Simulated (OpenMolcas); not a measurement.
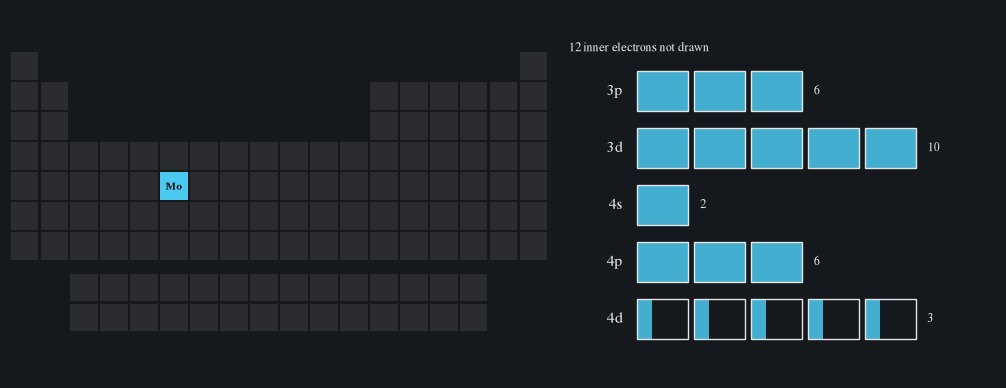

Left, the place of molybdenum in the periodic table; right, the outer shells of the leading configuration of the lowest level: a box for each of the 2l + 1 orbitals, shaded by the share of the shell that is filled, with the electron count at the right.

**Multiconfigurational calculation: Mo³⁺ complex (part 1 of 2)**

System: Mo³⁺ with 6 ligands (Br; octahedron, 2.845 Å), embedded in CsCaBr3 by model potentials and point charges, whose field is part of the energies.
Method: state-averaged CASSCF, active space 3 electrons in the shell 4d, basis ANO-RCC-VTZP on the metal and ANO-RCC-VDZP on the ligands, DKH2 scalar Hamiltonian, spin-orbit coupling by RASSI with atomic mean-field integrals (OpenMolcas).

Input file:
```
&GATEWAY
Basis set
Mo.ANO-RCC-VTZP.
Mo1 0.0 0.0 0.0 Angstrom
End of basis
Basis set
Br.ANO-RCC-VDZP.
L1 2.845000 0.000000 0.000000 Angstrom
L2 0.000000 2.845000 0.000000 Angstrom
L3 0.000000 0.000000 2.845000 Angstrom
End of basis
Basis set
Cs.EMB-AIMP.Sanchez-Sanz.0s.0s.ECP.CsCaBr3.
PseudoCharge
* 4 symmetry-unique lattice sites within 7.6 angstrom
End of basis
Basis set
Ca.EMB-AIMP.Sanchez-Sanz.0s.0s.ECP.CsCaBr3.
PseudoCharge
* 3 symmetry-unique lattice sites within 7.6 angstrom
End of basis
Basis set
Br.EMB-AIMP.Sanchez-Sanz.0s.0s.ECP.CsCaBr3.
PseudoCharge
* 12 symmetry-unique lattice sites within 7.6 angstrom
End of basis
Symmetry
XYZ
AngMom=0.0 0.0 0.0
AMFI
RICD
XField
1570 Angstrom 0
* Evjen-weighted lattice charges
&SEWARD
&RASSCF
FileOrb=start.orb
Symmetry=1
Spin=4
nActEl=3 0 0
Inactive=63 63
Ras2=5 0
CIRoot=10 10 1
SDav=10
CIMx=300
Iter=150 100
PrWF=0.3
OrbListing=Nothing
MaxOrb=0
LevShft=1.0
>>> COPY $Project.JobIph JOB001
&RASSCF
FileOrb=start.orb
Symmetry=1
Spin=2
nActEl=3 0 0
Inactive=63 63
Ras2=5 0
CIRoot=40 40 1
SDav=40
CIMx=300
Iter=150 100
PrWF=0.3
OrbListing=Nothing
MaxOrb=0
LevShft=1.0
>>> COPY $Project.JobIph JOB002
&RASSI
NrOfJobIphs=2 10 40
1 2 3 4 5 6 7 8 9 10
1 2 3 4 5 6 7 8 9 10 11 12 13 14 15 16 17 18 19 20 21 22 23 24 25 26 27
28 29 30 31 32 33 34 35 36 37 38 39 40
IphNames
JOB001
JOB002
EJob
SpinOrbit
DIPRint=1.0
SOCoupling=1000.0
Subsets=2
Property=9
'ANGMOM' 1 'ANGMOM' 2 'ANGMOM' 3 'MLTPL  1' 1 'MLTPL  1' 2 'MLTPL  1' 3
'AMFI' 1 'AMFI' 2 'AMFI' 3
SOProperty=3
'ANGMOM' 1 'ANGMOM' 2 'ANGMOM' 3
```

The file start.orb holds starting orbitals from an earlier step. A driver script formed the levels outside the program, from RASSI's spin-orbit matrix and the active-space energies, averaged over the components of each term or state.

Launched with:
```bash
OMP_NUM_THREADS=1 MOLCAS_MEM=2457 MOLCAS_PROJECT=a pymolcas a.inp > a.log  # once for each step of the input, in one work folder
```

The program's output (extracts):
```
--- SEWARD ---
Basis set label: MO.ANO-RCC...7S6P4D2F1G.

      Electronic valence basis set:
      ------------------
      Associated Effective Charge  42.000000 au
      Associated Actual Charge     42.000000 au
      Nuclear Model: Point charge

      Shell  nPrim  nBasis  Cartesian Spherical Contaminant
         s      21       7        X
         p      18       6        X
         d      13       4                 X
         f       6       2                 X
         g       4       1                 X
                  Relativistic Douglas-Kroll-Hess integrals:
                    - DKH order of Hamiltonian: 2
                    - DKH order of Properties : 0
                  Atomic mean-field integrals
--- RASSCF ---
Wave function specifications:
      -----------------------------

      Number of closed shell electrons         252
      Number of electrons in active shells       3
      Max number of holes in RAS1 space          0
      Max nr of electrons in RAS3 space          0
      Number of inactive orbitals              126
      Number of active orbitals                  5
      Number of secondary orbitals              99
      Spin quantum number                      1.5
      State symmetry                             1
Orbital specifications:
      -----------------------

      Symmetry species                           1   2
                                                ag  au
      Frozen orbitals                            0   0
      Inactive orbitals                         63  63
      Active orbitals                            5   0
      RAS1 orbitals                              0   0
      RAS2 orbitals                              5   0
      RAS3 orbitals                              0   0
      Secondary orbitals                        49  50
      Deleted orbitals                           0   0
      Number of basis functions                117 113
      Number of CSFs                            10
      Number of root(s) required                10
      Iter CI   SX   CI       RASSCF       Energy    max ROT     max BLB   max BLB  Level Ln srch  Step   QN
          iter iter root      energy       change     param      element    value   shift minimum  type update
 Nr of preliminary CI iterations:   1
      Total energies have been shifted. Add               -19000.00 au
        1   1   16    0  -672.32348428    0.00E+00  -8.58E-02   16  71 2  2.03E-01*  1.11   0.00    SX    NO
        2   1   16    0  -672.70681340   -3.83E-01* -6.61E-02   16  71 2  1.21E-01*  0.92   0.00    SX    NO
        3   1   16    0  -672.83328147   -1.26E-01* -4.69E-02   58  66 1  7.23E-02*  0.81   0.00    SX    NO
        4   1   15    0  -672.87453782   -4.13E-02* -2.93E-02   58  66 1  4.46E-02*  0.76   0.00    SX    NO
        5   1   14    0  -672.88875553   -1.42E-02* -3.35E-02   58  66 1  2.79E-02*  0.73   2.35    LS   YES
        6   1   15    0  -672.89579481   -7.04E-03*  1.13E-02   65  71 1 -8.21E-03*  0.71   1.18    QN   YES
        7   1   14    0  -672.89751376   -1.72E-03*  6.94E-03    9  90 1  4.67E-03*  0.71   1.64    LS   YES
        8   1   14    0  -672.89782300   -3.09E-04* -1.99E-03    8  82 2 -6.31E-03*  0.71   1.04    QN   YES
        9   1   13    0  -672.89806897   -2.46E-04* -1.09E-03   58  66 1  1.75E-03*  0.71   1.55    LS   YES
       10   1   12    0  -672.89810446   -3.55E-05* -1.38E-03    9  90 1 -3.12E-03*  0.71   1.01    QN   YES
       11   1   11    0  -672.89813667   -3.22E-05* -1.10E-03   58  66 1  9.58E-04*  0.71   1.80    LS   YES
       12   1   12    0  -672.89814458   -7.91E-06* -7.34E-04    8  74 1 -1.53E-03*  0.71   1.00    QN   YES
       13   1   10    0  -672.89815164   -7.06E-06* -4.95E-04    9  86 2  4.36E-04*  0.71   1.45    QN   YES
       14   1    9    0  -672.89815370   -2.06E-06* -2.47E-04    6  72 1  1.73E-04*  0.71   1.33    QN   YES
       15   1    8    0  -672.89815413   -4.26E-07* -1.47E-04    6  72 1  1.03E-04*  0.71   1.60    LS   YES
       16   1    9    0  -672.89815417   -4.45E-08*  4.58E-05    8  85 2 -1.40E-04*  0.71   0.78    QN   YES
       17   1    8    0  -672.89815425   -7.80E-08*  2.32E-05   16  69 1  5.10E-05   0.71   1.51    LS   YES
       18   1    7    0  -672.89815426   -9.73E-09   3.48E-05   16  69 1  3.02E-05   0.71   2.50    LS   YES
      Convergence after 18 iterations
       19   1    7    0  -672.89815425    1.59E-08*  3.48E-05    8  85 2  7.90E-05   0.71   2.50    LS   YES
      Natural orbitals and occupation numbers for root  1
      sym 1:   1.000000   0.000000   1.000000   1.000000   0.000000
      Natural orbitals and occupation numbers for root  2
      sym 1:   1.000000   0.998621   0.998621   0.001379   0.001379
      Natural orbitals and occupation numbers for root  3
      sym 1:   0.006764   0.006764   0.993236   1.000000   0.993236
::    RASSCF root number  1 Total energy: -19672.97907886
::    RASSCF root number  2 Total energy: -19672.92356498
::    RASSCF root number  3 Total energy: -19672.92356498
::    RASSCF root number  4 Total energy: -19672.92356498
::    RASSCF root number  5 Total energy: -19672.89576846
::    RASSCF root number  6 Total energy: -19672.89576846
::    RASSCF root number  7 Total energy: -19672.89576846
::    RASSCF root number  8 Total energy: -19672.84815444
::    RASSCF root number  9 Total energy: -19672.84815444
::    RASSCF root number 10 Total energy: -19672.84815444
--- RASSCF ---
Wave function specifications:
      -----------------------------

      Number of closed shell electrons         252
      Number of electrons in active shells       3
      Max number of holes in RAS1 space          0
      Max nr of electrons in RAS3 space          0
      Number of inactive orbitals              126
      Number of active orbitals                  5
      Number of secondary orbitals              99
      Spin quantum number                      0.5
      State symmetry                             1
Orbital specifications:
      -----------------------

      Symmetry species                           1   2
                                                ag  au
      Frozen orbitals                            0   0
      Inactive orbitals                         63  63
      Active orbitals                            5   0
      RAS1 orbitals                              0   0
      RAS2 orbitals                              5   0
      RAS3 orbitals                              0   0
      Secondary orbitals                        49  50
      Deleted orbitals                           0   0
      Number of basis functions                117 113
      Number of CSFs                            40
      Number of root(s) required                40
      Iter CI   SX   CI       RASSCF       Energy    max ROT     max BLB   max BLB  Level Ln srch  Step   QN
          iter iter root      energy       change     param      element    value   shift minimum  type update
 Nr of preliminary CI iterations:   1
      Total energies have been shifted. Add               -19000.00 au
        1   1   10    0  -672.82634582    0.00E+00  -9.70E-03   64  70 1 -8.07E-03*  0.72   0.00    SX    NO
        2   1    9    0  -672.82717182   -8.26E-04*  4.79E-03   56  68 1 -4.89E-03*  0.73   0.00    SX    NO
        3   1    9    0  -672.82747510   -3.03E-04*  2.93E-03   56  68 1 -3.40E-03*  0.73   0.00    SX    NO
        4   1    9    0  -672.82760329   -1.28E-04*  1.77E-03   56  68 1 -2.43E-03*  0.73   0.00    SX    NO
        5   1    9    0  -672.82766062   -5.73E-05*  2.61E-03   56  68 1 -1.71E-03*  0.73   2.50    LS   YES
        6   1    8    0  -672.82770468   -4.41E-05*  1.07E-03   56  68 1 -6.32E-04*  0.72   1.41    LS   YES
        7   1    8    0  -672.82770876   -4.08E-06* -2.09E-04   55  69 1 -5.56E-04*  0.72   1.01    QN   YES
        8   1    8    0  -672.82771036   -1.60E-06*  2.92E-04   55  69 1 -3.79E-04*  0.72   2.40    LS   YES
        9   1    7    0  -672.82771111   -7.50E-07* -6.12E-05   51  81 2 -2.53E-04*  0.72   0.94    QN   YES
       10   1    6    0  -672.82771123   -1.19E-07* -5.38E-05   55  69 1 -1.05E-04*  0.72   1.16    QN   YES
       11   1    6    0  -672.82771126   -2.29E-08*  8.07E-05   55  69 1 -5.52E-05   0.72   2.50    LS   YES
       12   1    6    0  -672.82771125    4.06E-09  -2.25E-05   51  81 2  4.01E-05   0.72   0.40    QN   YES
      Convergence after 12 iterations
       13   1    6    0  -672.82771126   -6.85E-09  -2.25E-05   51  81 2  1.56E-05   0.72   0.40    QN   YES
      Natural orbitals and occupation numbers for root  1
      sym 1:   0.992096   0.033967   0.962874   1.002642   0.008422
      Natural orbitals and occupation numbers for root  2
      sym 1:   0.979645   0.008422   1.008867   0.969099   0.033967
      Natural orbitals and occupation numbers for root  3
      sym 1:   0.994765   0.024894   0.995166   0.970579   0.014596
::    RASSCF root number  1 Total energy: -19672.91559868
::    RASSCF root number  2 Total energy: -19672.91559868
::    RASSCF root number  3 Total energy: -19672.91272955
::    RASSCF root number  4 Total energy: -19672.91272955
::    RASSCF root number  5 Total energy: -19672.91272955
::    RASSCF root number  6 Total energy: -19672.88737510
::    RASSCF root number  7 Total energy: -19672.88737510
::    RASSCF root number  8 Total energy: -19672.88737510
::    RASSCF root number  9 Total energy: -19672.87150715
::    RASSCF root number 10 Total energy: -19672.86545633
::    RASSCF root number 11 Total energy: -19672.86545633
::    RASSCF root number 12 Total energy: -19672.86545633
::    RASSCF root number 13 Total energy: -19672.86066216
::    RASSCF root number 14 Total energy: -19672.86066216
::    RASSCF root number 15 Total energy: -19672.86066216
::    RASSCF root number 16 Total energy: -19672.85287239
::    RASSCF root number 17 Total energy: -19672.85287238
::    RASSCF root number 18 Total energy: -19672.84386515
::    RASSCF root number 19 Total energy: -19672.84386515
::    RASSCF root number 20 Total energy: -19672.84386515
::    RASSCF root number 21 Total energy: -19672.81946445
::    RASSCF root number 22 Total energy: -19672.81946445
::    RASSCF root number 23 Total energy: -19672.81946445
::    RASSCF root number 24 Total energy: -19672.81134150
::    RASSCF root number 25 Total energy: -19672.80917455
::    RASSCF root number 26 Total energy: -19672.80917455
::    RASSCF root number 27 Total energy: -19672.80917455
::    RASSCF root number 28 Total energy: -19672.80056222
::    RASSCF root number 29 Total energy: -19672.80056222
::    RASSCF root number 30 Total energy: -19672.80056222
```

(Continued in part 2.) Outcome of the run: converged.

Timing: the OpenMolcas run behind this (15 atoms in its input) took 1.9 min (wall time) on one thread of Arm Neoverse V1. The host was shared with other jobs, which can slow a run.
